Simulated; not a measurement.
# How bonds meet in B₂O₃ glass

A B₂O₃ glass at 1.80 g/cm³. The cell comes from a melt at 3000 K, run with Guillot and Sator's pair potential (2007) with the boron terms of Wang and co-workers (2018) and cooled to 300 K at 20 K/ps. After that the atoms were relaxed with PBE in the fixed cell. At this density PBE finds a pressure of −1.8 GPa: the cell would rather shrink.

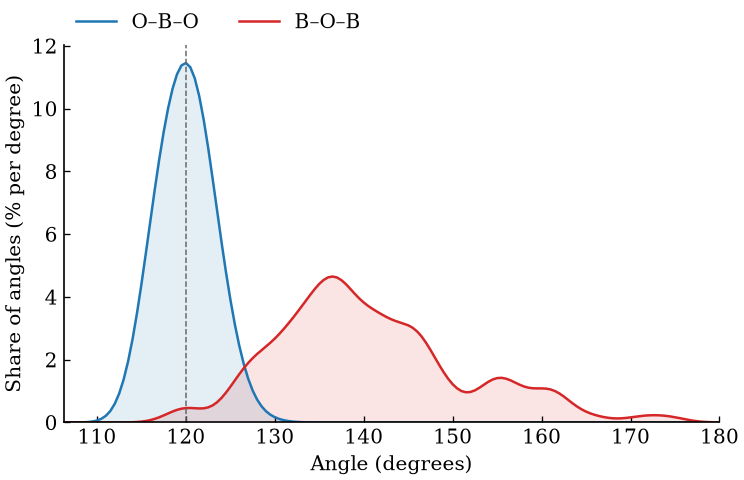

The O–B–O angles average 120.0° with a standard deviation of 2.7°; every B atom has three neighbours, and a flat triangle has 120.0° (dashed). The B–O–B angles average 140.7° with a standard deviation of 10.6°. The order is thus within the units; the joints between them vary far more. Real B₂O₃ glass holds many flat rings of three boron atoms (boroxol rings); in this cell there are none. The curves are smoothed by 2°.

Values given without a source come from calculations.

Measured cost: 31 min on 4 threads of Intel Xeon Platinum 8488C (Sapphire Rapids), shared host (relaxation of atoms, PBE, B2O3, 215 atoms, k-mesh 1×1×1, cutoff 420 eV).
